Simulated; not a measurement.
Geometry relaxation of HfSnO4 (part 1 of 2)

- system: HfSnO4 (P1, 6 atoms in the cell)
- method: DFT PBE, scalar-relativistic, plane waves, PAW, no spin polarisation

The structure was made by a generator, so it may or may not be a known phase. Figures and captions count atoms from 1; the log counts them from 0 in places.

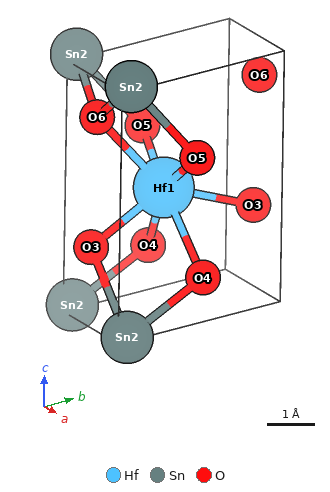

**Figure 1.** The structure as given in the input (ball-and-stick view of the cell of the calculation, seen slightly off an axis; atoms are numbered from 1 in the order of the input). An atom can appear more than once, as a periodic image.

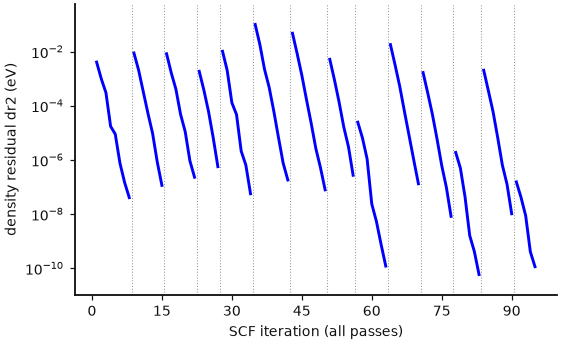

**Figure 2.** Convergence of the self-consistent field: density residual dr2 against the SCF iteration. The dotted lines part the SCF passes of the relaxation: geometry steps, rejected trials and re-solves on a re-selected basis. The 14 passes take 5 to 8 iterations each, 95 in all.

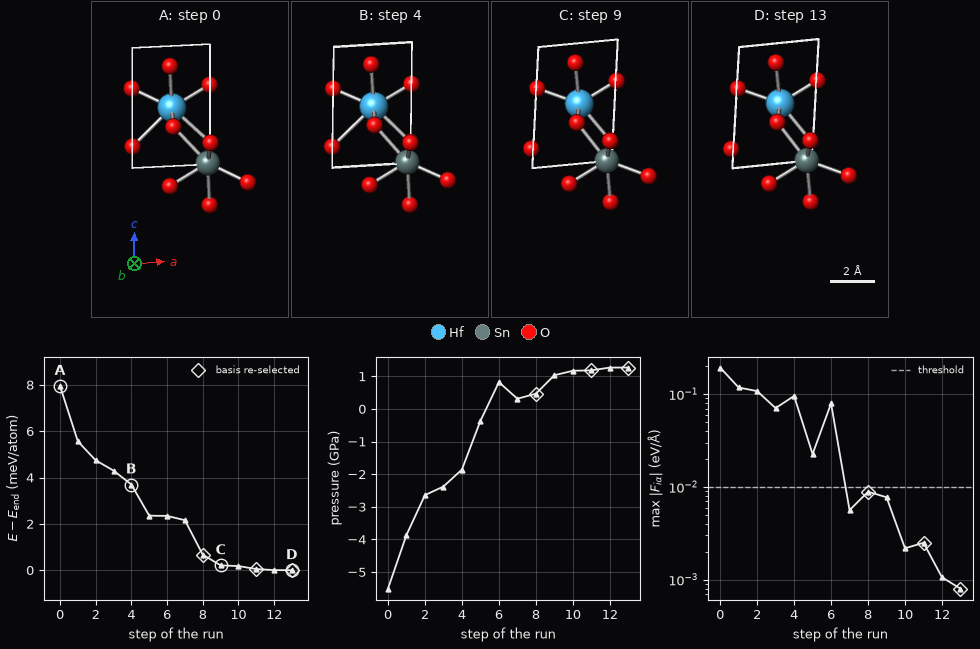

**Figure 3.** Frames of the relaxation (ball-and-stick view of the cell of the calculation, along the b axis) above the curves, on which the letters mark them (the first geometry is step 0 here and step 1 in the log).

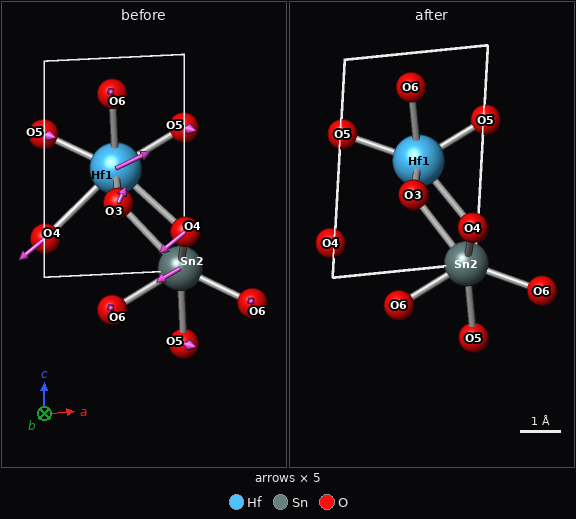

**Figure 4.** Before (left) and after (right) the relaxation, at one scale (ball-and-stick view of the cell of the calculation, along the b axis). The pink arrows give the displacements (without the part carried along by the change of the cell), magnified 5 times. Hf1 moves most relative to the cell: 0.20 Å. By element the largest moves are Hf 0.20 Å, O 0.18 Å, Sn 0.15 Å. The drawn cell changes at constant volume: a 3.592 → 3.683 Å (+2.5 %), b 3.783 → 3.689 Å (−2.5 %), c 5.622 → 5.667 Å (+0.8 %), α 79.6° → 80.7°, β 87.2° → 81.0°, γ 89.7° → 89.0°. Among the contacts that change: Hf1–O4 2.544 → 3.084 Å, Sn2–O3 2.304 → 2.222 Å, Sn2–O4 2.127 → 2.074 Å, Sn2–O5 2.266 → 2.221 Å. Among the angles that change: O4–Hf1–O5 161.0° → 147.9°, O3–Sn2–O6 157.5° → 146.8°, O3–Hf1–O5 110.2° → 99.8°. The space group stays P1 (No. 1). Over 10 geometry steps the energy falls by 7.9 meV per atom. Largest force component: 0.19 eV/Å at the start, 0.0008 eV/Å at the end. Pressure: −5.51 GPa at the start and 1.27 GPa at the end. The basis was re-selected twice at an unchanged geometry, which shifts the energy a little without any move. The energy change given includes the shifts at the re-selections in mid-walk, which come without any move. A last SCF at the same geometry on a re-selected plane-wave basis shifts the energy by next to nothing (0.0 meV per atom). (Atoms are counted from 1 in the order of the input.)

The input and output of the run follow.

Input file
```yaml
crystal:
  lattice:
    - [3.5915232802, 0.0, 0.0]
    - [0.0221092715, 3.7830783924, 0.0]
    - [0.2726068887, 1.0114874826, 5.523189403]
  atoms:
    - { symbol: Hf, position: [0.510649, 0.43493, 0.487119] }
    - { symbol: Sn, position: [0.971232, 0.06618, 0.011369] }
    - { symbol: O, position: [0.528976, 0.985094, 0.32742] }
    - { symbol: O, position: [0.007531, 0.516833, 0.178615] }
    - { symbol: O, position: [0.995625, 0.473004, 0.661734] }
    - { symbol: O, position: [0.485987, 0.023959, 0.833742] }
basis:
  ecutwfc: 420
kpoints:
  mp_grid: { grid: [8, 8, 6] }
hamiltonian:
  xc: pbe
scf:
  occupations: { method: gaussian, width: 0.02 }
output:
  forces: true
  stress: true
  eigenvalues: true
relax:
  adjacent_minimum: "off"
  f_tol: 0.01
  max_steps: 30
  cell: { stress_tol: 0.1, fix: [volume] }
```

Run as:
```bash
dft run input.yaml --threads 4 --pin off --max-ram 8192MiB --backend cpu --events-out ev --progress --plain --runs-dir out
```

What the program printed
```
Engine: dft, x86_64-unknown-linux-gnu
Pseudopotentials: kind: paw
Pseudopotential: Hf, paw, valence charge 26, recommended cutoff 420 eV (normal), Hf.paw
Pseudopotential: Sn, paw, valence charge 14, recommended cutoff 420 eV (normal), Sn.paw
Pseudopotential: O, paw, valence charge 6, recommended cutoff 420 eV (normal), O.paw
Functional definition: PBE
  parameter kappa = 0.804
  parameter beta = 0.06672455060314922
  exchange = pbe_x(kappa = kappa, mu = beta*pi^2/3)
  correlation = pbe_c(beta = beta)
Crystal: 6 atoms, lattice volume = 75.044 Å³
Basis set: ecut = 420 eV, 1459 PW (Γ), exchange–correlation on 50×54×80 points (8 copies of the dense FFT grid, shifted against one another)
Bands: 39, of which v1, the nominal top of the filled ones, is band 32 counted from 1 (31 counted from 0)
Symmetry: 1 space group operations
Space group: P1 (ITA 1), of the structure as read, at distance tolerance 4.2e-5 Å
k-points: 196 of 384 (time reversal used)
Non-local potential: Hf, projectors of the file, l = 0: 3, l = 1: 2, l = 2: 2, l = 3: 3
Non-local potential: Sn, projectors of the file, l = 0: 2, l = 1: 2, l = 2: 2, l = 3: 2
Non-local potential: O, projectors of the file, l = 0: 2, l = 1: 2, l = 2: 1
PAW form: soft (Blöchl's): semilocal exchange-correlation on the pseudo side does not see the compensation charge
PAW one-centre angular grid: Hf, 590 points (default); XC on 64 Gauss nodes
PAW one-centre angular grid: Sn, 590 points (default); XC on 64 Gauss nodes
PAW one-centre angular grid: O, 110 points (default); XC on 64 Gauss nodes
Initial density: superposition of atomic densities (neutral atoms: chi_scale 0, normalization atom), corrected by the library's trained network
Initial wavefunctions: pseudopotential atomic-orbital guess
Functional: x = pbe(κ = 0.804, μ = 0.2195149727645171), c = pbe(β = 0.06672455060314922)
SCF iter   1: F=—  HF=-24020.068350 eV  |F-HF|=—  |Δ(HF+E_count)|=         —  Δρ=3.39e-3  dr2=4.11e-3  ethr=1.77e-3  ⟨swp⟩=6.0  Hψ=28586  notcnv=0
preconditioner: auto → Resta (q_TF=auto, 2.657 Å⁻¹)  ε∞=4.5  [insulator: Δε(μ)=1.820 eV  Ē_g=18.117 eV  σ=0.020 eV  W_gap=1.00  n_scr=26 (ndim 8)  ℏωp=33.8 eV  f_vac=0.056  D(μ)=0.00/eV (n_scr^D=0)  ε∞_Penn≈4.5]
SCF iter   2: F=—  HF=-24020.068485 eV  |F-HF|=—  |Δ(HF+E_count)|=   1.35e-4  Δρ=1.82e-3  dr2=9.98e-4  ethr=6.42e-6  ⟨swp⟩=2.0  Hψ=14685  notcnv=0  defer=406
SCF iter   3: F=—  HF=-24020.068737 eV  |F-HF|=—  |Δ(HF+E_count)|=   2.52e-4  Δρ=7.71e-4  dr2=3.05e-4  ethr=1.56e-6  ⟨swp⟩=2.0  Hψ=11272  notcnv=0  defer=406
SCF iter   4: F=—  HF=-24020.068794 eV  |F-HF|=—  |Δ(HF+E_count)|=   5.74e-5  Δρ=1.57e-4  dr2=1.75e-5  ethr=4.77e-7  ⟨swp⟩=2.0  Hψ=9904  notcnv=0  defer=406
SCF iter   5: F=—  HF=-24020.068774 eV  |F-HF|=—  |Δ(HF+E_count)|=   2.00e-5  Δρ=1.14e-4  dr2=8.98e-6  ethr=2.73e-8  ⟨swp⟩=2.0  Hψ=12488  notcnv=0  defer=406
SCF iter   6: F=—  HF=-24020.068774 eV  |F-HF|=—  |Δ(HF+E_count)|=   5.51e-9  Δρ=3.04e-5  dr2=7.67e-7  ethr=1.40e-8  ⟨swp⟩=2.0  Hψ=11536  notcnv=0  defer=406
SCF iter   7: F=—  HF=-24020.068775 eV  |F-HF|=—  |Δ(HF+E_count)|=   2.65e-7  Δρ=1.40e-5  dr2=1.48e-7  ethr=1.20e-9  ⟨swp⟩=2.0  Hψ=11109  notcnv=0  defer=406
SCF iter   8: F=-24020.068775 eV  HF=-24020.068775 eV  |F-HF|=2.30e-8  |Δ(HF+E_count)|=   2.70e-8  Δρ=7.01e-6  dr2=4.07e-8  ethr=1.56e-10  ⟨swp⟩=9.3  Hψ=33101  notcnv=0
SCF 1 converged in 8 iterations: F = -24020.068775 eV  dr2 = 4.07e-8
  greatest PAW one-centre occupation: 0.999 electrons in one spin orbital (limit 2), on the Hf atom at site 0 (counted from 0), in its partial waves of l = 0
relax step   1: F+E_penalty+E_count = -24020.06877462 eV  Δ(F+E_penalty+E_count) = +0.000e0 eV  max|allowed force component| = 1.941e-1 eV/Å  Δτ_max = 0.0000 Å  P = -5.508 GPa  Ω = 75.044 Å³  fix = [volume]  reactions: volume -5.508 GPa  (8 SCF iters, dr2 threshold 1.00e-7 eV, accepted)
Basis set: ecut = 420 eV, 1463 PW (Γ), exchange–correlation on 50×54×80 points (8 copies of the dense FFT grid, shifted against one another)
Initial density: handed on by an earlier stage of this run
Initial wavefunctions: those handed on with the density
iter 1 solved again at ethr=1.39e-5 eV; its pass at ethr=3.10e-3 eV (dr2=8.92e-3 eV) is discarded
SCF iter   1: F=—  HF=-24020.085295 eV  |F-HF|=—  |Δ(HF+E_count)|=         —  Δρ=4.87e-3  dr2=8.94e-3  ethr=1.39e-5  ⟨swp⟩=2.7  Hψ=37046  notcnv=0
preconditioner: auto → Resta (q_TF=auto, 2.657 Å⁻¹)  ε∞=4.5  [insulator: Δε(μ)=1.886 eV  Ē_g=18.159 eV  σ=0.020 eV  W_gap=1.00  n_scr=26 (ndim 8)  ℏωp=33.8 eV  f_vac=0.062  D(μ)=0.00/eV (n_scr^D=0)  ε∞_Penn≈4.5]
SCF iter   2: F=—  HF=-24020.083470 eV  |F-HF|=—  |Δ(HF+E_count)|=   1.83e-3  Δρ=2.36e-3  dr2=2.10e-3  ethr=1.39e-5  ⟨swp⟩=3.1  Hψ=15116  notcnv=0
SCF iter   3: F=—  HF=-24020.083208 eV  |F-HF|=—  |Δ(HF+E_count)|=   2.62e-4  Δρ=7.47e-4  dr2=3.34e-4  ethr=3.29e-6  ⟨swp⟩=2.7  Hψ=15068  notcnv=0
SCF iter   4: F=—  HF=-24020.083120 eV  |F-HF|=—  |Δ(HF+E_count)|=   8.79e-5  Δρ=2.74e-4  dr2=5.33e-5  ethr=5.23e-7  ⟨swp⟩=2.1  Hψ=11232  notcnv=0
SCF iter   5: F=—  HF=-24020.083118 eV  |F-HF|=—  |Δ(HF+E_count)|=   1.63e-6  Δρ=1.21e-4  dr2=9.64e-6  ethr=8.32e-8  ⟨swp⟩=2.0  Hψ=10506  notcnv=0
SCF iter   6: F=—  HF=-24020.083117 eV  |F-HF|=—  |Δ(HF+E_count)|=   6.33e-7  Δρ=3.65e-5  dr2=8.49e-7  ethr=1.51e-8  ⟨swp⟩=2.0  Hψ=10682  notcnv=0
SCF iter   7: F=-24020.083118 eV  HF=-24020.083118 eV  |F-HF|=1.25e-9  |Δ(HF+E_count)|=   4.97e-7  Δρ=1.34e-5  dr2=1.15e-7  ethr=9.37e-10  ⟨swp⟩=6.0  Hψ=32090  notcnv=0
SCF 2 converged in 7 iterations: F = -24020.083118 eV  dr2 = 1.15e-7
[... from here on the iterations of each SCF are left out, up to the last one ...]
relax step   2: F+E_penalty+E_count = -24020.08311792 eV  Δ(F+E_penalty+E_count) = -1.434e-2 eV  max|allowed force component| = 1.183e-1 eV/Å  Δτ_max = 0.0413 Å  P = -3.864 GPa  Ω = 75.044 Å³  energy of the carried Pulay correction = +2.363e-16 eV  fix = [volume]  reactions: volume -3.864 GPa  (7 SCF iters, dr2 threshold 6.00e-7 eV, accepted)
Basis set: ecut = 420 eV, 1471 PW (Γ), exchange–correlation on 50×54×80 points (8 copies of the dense FFT grid, shifted against one another)
preconditioner: auto → Resta (q_TF=auto, 2.657 Å⁻¹)  ε∞=4.4  [insulator: Δε(μ)=1.981 eV  Ē_g=18.189 eV  σ=0.020 eV  W_gap=1.00  n_scr=26 (ndim 8)  ℏωp=33.8 eV  f_vac=0.062  D(μ)=0.00/eV (n_scr^D=0)  ε∞_Penn≈4.4]
SCF 3 converged in 7 iterations: F = -24020.088023 eV  dr2 = 2.30e-7
relax step   3: F+E_penalty+E_count = -24020.08802281 eV  Δ(F+E_penalty+E_count) = -4.905e-3 eV  max|allowed force component| = 1.081e-1 eV/Å  Δτ_max = 0.0322 Å  P = -2.639 GPa  Ω = 75.044 Å³  energy of the carried Pulay correction = +2.363e-16 eV  fix = [volume]  reactions: volume -2.639 GPa  (7 SCF iters, dr2 threshold 6.00e-7 eV, accepted)
Basis set: ecut = 420 eV, 1473 PW (Γ), exchange–correlation on 50×54×80 points (8 copies of the dense FFT grid, shifted against one another)
preconditioner: auto → Resta (q_TF=auto, 2.657 Å⁻¹)  ε∞=4.4  [insulator: Δε(μ)=1.982 eV  Ē_g=18.189 eV  σ=0.020 eV  W_gap=1.00  n_scr=26 (ndim 8)  ℏωp=33.8 eV  f_vac=0.063  D(μ)=0.00/eV (n_scr^D=0)  ε∞_Penn≈4.4]
SCF 4 converged in 5 iterations: F = -24020.090686 eV  dr2 = 5.65e-7
relax step   4: F+E_penalty+E_count = -24020.09068593 eV  Δ(F+E_penalty+E_count) = -2.663e-3 eV  max|allowed force component| = 7.086e-2 eV/Å  Δτ_max = 0.0098 Å  P = -2.378 GPa  Ω = 75.044 Å³  fix = [volume]  reactions: volume -2.378 GPa  (5 SCF iters, dr2 threshold 6.00e-7 eV, accepted)
Basis set: ecut = 420 eV, 1467 PW (Γ), exchange–correlation on 50×54×80 points (8 copies of the dense FFT grid, shifted against one another)
preconditioner: auto → Resta (q_TF=auto, 2.657 Å⁻¹)  ε∞=4.4  [insulator: Δε(μ)=2.017 eV  Ē_g=18.197 eV  σ=0.020 eV  W_gap=1.00  n_scr=26 (ndim 8)  ℏωp=33.8 eV  f_vac=0.062  D(μ)=0.00/eV (n_scr^D=0)  ε∞_Penn≈4.4]
SCF 5 converged in 7 iterations: F = -24020.094294 eV  dr2 = 5.64e-8
relax step   5: F+E_penalty+E_count = -24020.09429449 eV  Δ(F+E_penalty+E_count) = -3.609e-3 eV  max|allowed force component| = 9.582e-2 eV/Å  Δτ_max = 0.0230 Å  P = -1.855 GPa  Ω = 75.044 Å³  energy of the carried Pulay correction = +1.182e-16 eV  fix = [volume]  reactions: volume -1.855 GPa  (7 SCF iters, dr2 threshold 3.60e-7 eV, accepted)
Basis set: ecut = 420 eV, 1461 PW (Γ), exchange–correlation on 50×54×80 points (8 copies of the dense FFT grid, shifted against one another)
preconditioner: auto → Resta (q_TF=auto, 2.657 Å⁻¹)  ε∞=4.4  [insulator: Δε(μ)=2.186 eV  Ē_g=18.231 eV  σ=0.020 eV  W_gap=1.00  n_scr=26 (ndim 8)  ℏωp=33.8 eV  f_vac=0.060  D(μ)=0.00/eV (n_scr^D=0)  ε∞_Penn≈4.4]
SCF 6 converged in 8 iterations: F = -24020.102369 eV  dr2 = 1.82e-7
relax step   6: F+E_penalty+E_count = -24020.10236863 eV  Δ(F+E_penalty+E_count) = -8.074e-3 eV  max|allowed force component| = 2.264e-2 eV/Å  Δτ_max = 0.0743 Å  P = -0.364 GPa  Ω = 75.044 Å³  energy of the carried Pulay correction = +2.836e-15 eV  fix = [volume]  reactions: volume -0.364 GPa  (8 SCF iters, dr2 threshold 5.74e-7 eV, accepted)
preconditioner: auto → Resta (q_TF=auto, 2.657 Å⁻¹)  ε∞=4.4  [insulator: Δε(μ)=2.279 eV  Ē_g=18.248 eV  σ=0.020 eV  W_gap=1.00  n_scr=26 (ndim 8)  ℏωp=33.8 eV  f_vac=0.060  D(μ)=0.00/eV (n_scr^D=0)  ε∞_Penn≈4.4]
SCF 7 converged in 8 iterations: F = -24020.102417 eV  dr2 = 7.88e-8
relax step   7: F+E_penalty+E_count = -24020.10241677 eV  Δ(F+E_penalty+E_count) = -4.814e-5 eV  max|allowed force component| = 7.948e-2 eV/Å  Δτ_max = 0.0498 Å  P = +0.822 GPa  Ω = 75.044 Å³  energy of the carried Pulay correction = +1.182e-16 eV  fix = [volume]  reactions: volume +0.822 GPa  (8 SCF iters, dr2 threshold 1.10e-7 eV, accepted)
preconditioner: auto → Resta (q_TF=auto, 2.657 Å⁻¹)  ε∞=4.4  [insulator: Δε(μ)=2.227 eV  Ē_g=18.222 eV  σ=0.020 eV  W_gap=1.00  n_scr=26 (ndim 8)  ℏωp=33.8 eV  f_vac=0.060  D(μ)=0.00/eV (n_scr^D=0)  ε∞_Penn≈4.4]
SCF 8 converged in 6 iterations: F = -24020.103529 eV  dr2 = 2.72e-7
relax step   8: F+E_penalty+E_count = -24020.10352873 eV  Δ(F+E_penalty+E_count) = -1.112e-3 eV  max|allowed force component| = 5.615e-3 eV/Å  Δτ_max = 0.0163 Å  P = +0.315 GPa  Ω = 75.044 Å³  energy of the carried Pulay correction = +2.021e-14 eV  fix = [volume]  reactions: volume +0.315 GPa  (6 SCF iters, dr2 threshold 3.95e-7 eV, accepted)
Basis set: ecut = 420 eV, 1463 PW (Γ), exchange–correlation on 50×50×80 points (8 copies of the dense FFT grid, shifted against one another)
Initial wavefunctions: pseudopotential atomic-orbital guess (no wavefunctions were taken with the density)
preconditioner: auto → Resta (q_TF=auto, 2.657 Å⁻¹)  ε∞=4.4  [insulator: Δε(μ)=2.230 eV  Ē_g=18.226 eV  σ=0.020 eV  W_gap=1.00  n_scr=26 (ndim 8)  ℏωp=33.8 eV  f_vac=0.059  D(μ)=0.00/eV (n_scr^D=0)  ε∞_Penn≈4.4]
SCF 9 converged in 7 iterations: F = -24020.112451 eV  dr2 = 1.20e-10
relax step   9: F+E_penalty+E_count = -24020.11245082 eV  Δ(F+E_penalty+E_count) = -8.922e-3 eV  max|allowed force component| = 8.883e-3 eV/Å  Δτ_max = 0.0000 Å  P = +0.468 GPa  Ω = 75.044 Å³  fix = [volume]  reactions: volume +0.468 GPa  stress off target by 5.55e-1 GPa on what of the cell is left free  SCF on the basis re-selected at this cell (its energy is not comparable with the rows above)  (7 SCF iters)
basis re-selected at this cell: Δ(F+E_penalty+E_count) = -8.922e-3 eV, ΔP = +0.153 GPa vs the last step (what re-selecting the basis moved, of the pressure what is left beyond the Pulay correction that the steps carried, after the strain that the cell walked since its last selection, with what the two solves' SCF thresholds leave and, on support functions, any second-order correction that the steps lacked; it is no measure of the basis error at this ecutwfc). The dense FFT grid was sized anew with the basis: this SCF ran on 25×25×40 points, the steps before it on 25×27×40, so part of this shift can come from that change (see relax.cell in the input reference). This SCF's stress stands 5.55e-1 GPa from its target on what of the cell is left free (relax.cell.stress_tol is 1.00e-1 GPa) and its largest allowed force component is 8.88e-3 eV/Å (relax.f_tol is 1.00e-2 eV/Å): not within both, so this SCF does not close the relaxation
Basis set: ecut = 420 eV, 1465 PW (Γ), exchange–correlation on 50×50×80 points (8 copies of the dense FFT grid, shifted against one another)
preconditioner: auto → Resta (q_TF=auto, 2.657 Å⁻¹)  ε∞=4.4  [insulator: Δε(μ)=2.276 eV  Ē_g=18.241 eV  σ=0.020 eV  W_gap=1.00  n_scr=26 (ndim 8)  ℏωp=33.8 eV  f_vac=0.060  D(μ)=0.00/eV (n_scr^D=0)  ε∞_Penn≈4.4]
SCF 10 converged in 7 iterations: F = -24020.115229 eV  dr2 = 1.32e-7
relax step  10: F+E_penalty+E_count = -24020.11522853 eV  Δ(F+E_penalty+E_count) = -2.778e-3 eV  max|allowed force component| = 7.737e-3 eV/Å  Δτ_max = 0.0298 Å  P = +1.035 GPa  Ω = 75.044 Å³  energy of the carried Pulay correction = +6.790e-5 eV  fix = [volume]  reactions: volume +1.035 GPa  (7 SCF iters, dr2 threshold 6.00e-7 eV, accepted)
Basis set: ecut = 420 eV, 1473 PW (Γ), exchange–correlation on 50×50×80 points (8 copies of the dense FFT grid, shifted against one another)
preconditioner: auto → Resta (q_TF=auto, 2.657 Å⁻¹)  ε∞=4.4  [insulator: Δε(μ)=2.282 eV  Ē_g=18.239 eV  σ=0.020 eV  W_gap=1.00  n_scr=26 (ndim 8)  ℏωp=33.8 eV  f_vac=0.060  D(μ)=0.00/eV (n_scr^D=0)  ε∞_Penn≈4.4]
SCF 11 converged in 7 iterations: F = -24020.115413 eV  dr2 = 8.23e-9
```
